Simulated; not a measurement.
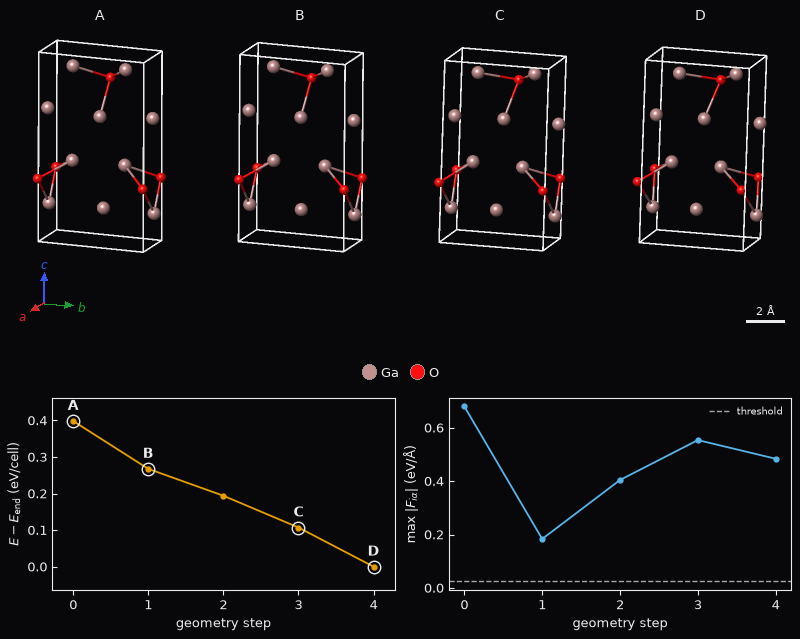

Frames of a relaxation of solid Ga$_{4}$O (a generated structure, set up in P1) (coarse preliminary run), marked on the history of the run. A ball-and-stick model of the cell of the calculation, seen slightly off an axis.

Theory: DFT PBE, scalar-relativistic, plane waves, PAW.

The input:
```yaml
crystal:
  lattice:
    - [0.0214599997, -0.0093880213, 2.8276938263]
    - [6.0257789668, -0.0268426609, 0.0469818976]
    - [-0.0464928524, 10.4188864162, -0.0355988144]
  atoms:
    - { symbol: Ga, position: [0.5327566512, 0.7406302163, 0.4157912438] }
    - { symbol: Ga, position: [0.524312771, 0.2441410596, 0.9120485142] }
    - { symbol: Ga, position: [0.4512009247, 0.0066356194, 0.1709173679] }
    - { symbol: Ga, position: [0.5034326243, 0.4980906061, 0.6569291258] }
    - { symbol: Ga, position: [0.5207849601, 0.2390498168, 0.4129396001] }
    - { symbol: Ga, position: [0.4637329798, 0.7342104332, 0.9152301608] }
    - { symbol: Ga, position: [0.4696152766, 0.5271705793, 0.1737377279] }
    - { symbol: Ga, position: [0.5111032445, 0.0022157228, 0.6761203348] }
    - { symbol: O, position: [0.0082331634, 0.9948632198, 0.3325468617] }
    - { symbol: O, position: [0.0148274044, 0.5129927265, 0.8337390631] }
basis:
  ecutwfc: 420
kpoints:
  mp_grid: { grid: [8, 4, 2] }
hamiltonian:
  xc: pbe
scf:
  occupations: { method: gaussian, width: 0.2 }
  lower_state_search: "off"
output:
  forces: true
  stress: true
  eigenvalues: true
relax:
  adjacent_minimum: "off"
  f_tol: 0.025
  max_steps: 60
  cell: { stress_tol: 0.25 }
```

Command:
```bash
dft run input.yaml --threads 1 --pin off --max-ram 2560MiB --backend cpu --events-out ev --progress --plain --runs-dir out
```

### What happens along the run?

The run was cut off at its time limit before the relaxation converged, so the last structure is only a point on the way. Over 4 geometry steps the energy falls by 0.398 eV per cell of the calculation. Largest force component: 0.68 eV/Å at the start, 0.48 eV/Å at the end. Pressure: 1.75 GPa at the start and −1.11 GPa at the end. The largest moves relative to the cell, 0.43 Å, are those of Ga7 and O10. Ga7 goes roughly along [1 −1 0]. By element the largest moves are Ga 0.43 Å, O 0.42 Å. The volume changes by +0.8 %, with a 2.828 → 2.957 Å (+4.6 %), b 6.026 → 6.052 Å (+0.4 %), c 10.419 → 10.057 Å (−3.5 %), α 90.5° → 87.2°, β 90.4° → 91.3°, γ 89.1° → 84.8°. Among the contacts that change: Ga3–O9 2.299 → 2.547 Å, Ga4–O10 2.336 → 2.480 Å, Ga2–O10 2.307 → 2.449 Å, Ga2–O10 (another image) 2.303 → 2.429 Å. Among the angles between lasting bonds that change: Ga4–O10–Ga6 138.4° → 144.8°, O10–Ga6–O10 83.7° → 88.5°, Ga6–O10–Ga6 83.7° → 88.5°. The space group stays P1 (No. 1). From step 0 to 1: Ga7 moves most (0.15 Å), volume −0.6 %, energy −0.131 eV per cell of the calculation. From step 1 to 3: O10 moves most (0.30 Å), volume +0.3 %, energy −0.160 eV per cell of the calculation. From step 3 to 4: O9 moves most (0.12 Å), volume +1.1 %, energy −0.107 eV per cell of the calculation.

Limits of the set-up: without a dispersion correction the spacing of layers or molecules that only dispersion holds together is unreliable.

Time and hardware: the PBE cell relaxation behind this (10 atoms in its input) was stopped at its time limit after 9.3 min of wall time on one thread of Intel Xeon at 2.5 GHz (Skylake/Cascade Lake), with a peak memory of 0.62 GiB. The host was shared, and the program was a development build.
